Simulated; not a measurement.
**CH4ClGaO2 (SMILES C[O][Ga]([OH])[Cl]): density, localisation and related maps**

Input

```
crystal:
  periodic: [false, false, false]
  atoms:
    - {symbol: C, position_ang: [1.176311, 0.890674, 0.594672]}
    - {symbol: O, position_ang: [0.438623, -0.308438, 0.502082]}
    - {symbol: Ga, position_ang: [-0.951514, -0.515537, -0.570850]}
    - {symbol: O, position_ang: [-1.802005, -2.063283, -0.601906]}
    - {symbol: Cl, position_ang: [-1.613998, 1.062901, -1.823888]}
    - {symbol: H, position_ang: [1.613420, 1.184207, -0.365904]}
    - {symbol: H, position_ang: [1.990933, 0.729241, 1.305106]}
    - {symbol: H, position_ang: [0.565345, 1.723920, 0.958506]}
    - {symbol: H, position_ang: [-1.417124, -2.703675, 0.002181]}
basis:
  gaussian: {orbitals: def2-TZVPP}
hamiltonian: {xc: pbe0, dispersion: d4}
output: {orbitals: {seedname: orbitals}}
```

Launched as:

```sh
dft run in.yaml --threads 4 --pin off --events-out ev --progress --plain --max-ram 10444MiB
```

Geometry: PBE0-D4/def2-TZVP.

The calculation used RKS PBE0-D4/def2-TZVPP.

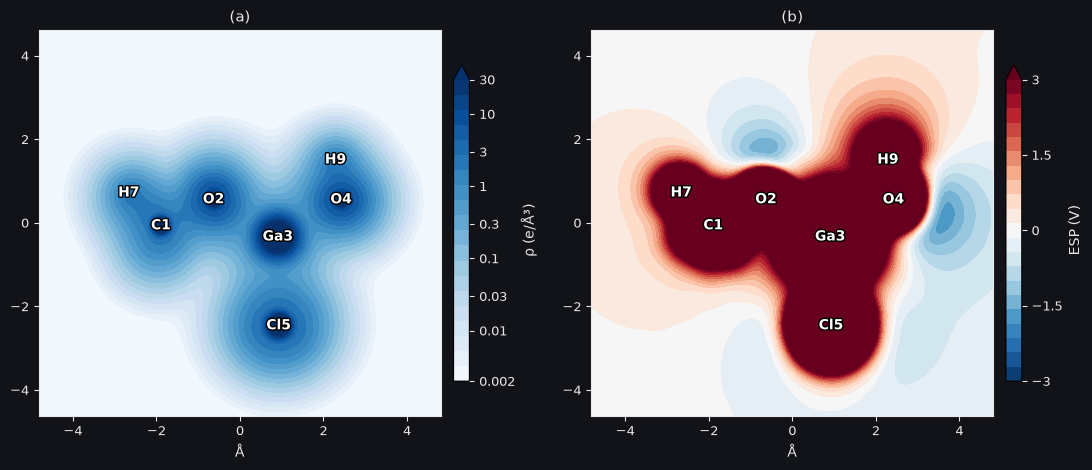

Figure 1. (a) electron density; (b) electrostatic potential on the plane of atoms O2, C1 and H7.

What does the map show?

- Atoms in the plane: C, O, Ga, Cl and H.
- C–O (1.41 Å): the density is about 2 e/Å³ at the midpoint, with its minimum of 1.7 e/Å³ about 0.5 Å from C.
- Ga–O (1.77 Å): ρ at the midpoint is about 0.97 e/Å³.
- Ga–Cl (2.12 Å): the density is about 0.76 e/Å³ at the midpoint.
- O–H (0.96 Å): the density is about 3.8 e/Å³ at the midpoint.
- C–H (1.09 Å): the density is about 2 e/Å³ at the midpoint.
- In this plane, outside the dense part of the molecule, the potential is most negative (−1.7 V) near O4.

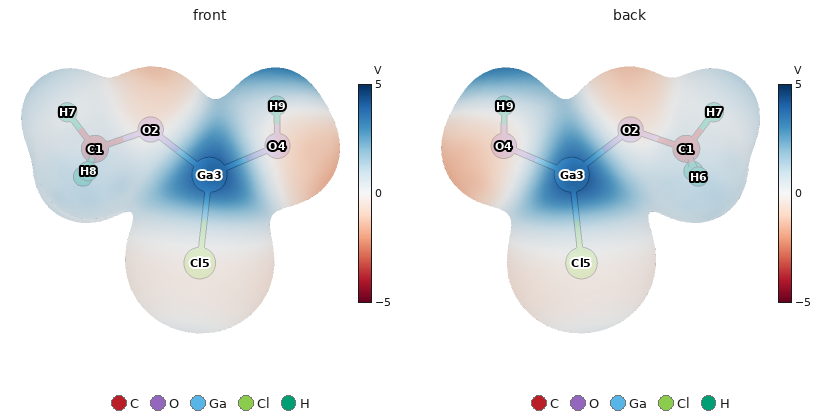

Figure 2. The molecular electrostatic potential painted on the density surface at 0.004 e/bohr³, seen from the front and from behind; red is negative and blue positive.

Describe the electrostatic potential map.

The most negative region (about −1.6 V) lies over O4, the most positive (about +4.3 V) over Ga3. Cl5 shows a σ-hole: about +0.2 V at the tip opposite its bond, against about −0.3 V on its flanks. O4 is a likely acceptor of a hydrogen bond.

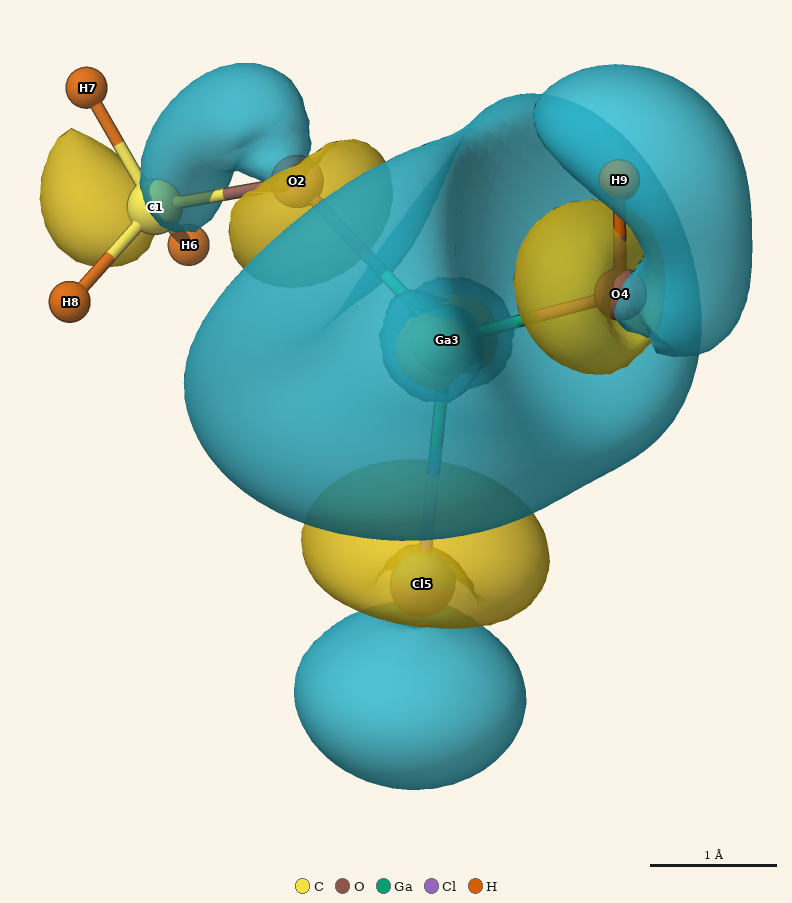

Figure 3. The LUMO at ±0.08 Å⁻³ᐟ² (yellow and cyan are the two phases), seen at a tilt.

What is the character of this orbital?

By Hirshfeld shares it lies mainly on Ga3 (about 50 %), Cl5 (about 20 %), O4 (about 10 %) and O2 (about 10 %). Its energy is −1.13 eV.

Cost: the PBE0-D4/def2-TZVPP single point behind this (9 atoms in its input) took 6 s of wall time on 4 threads of Arm Neoverse V1. The host was shared with other jobs. The program was a development build.
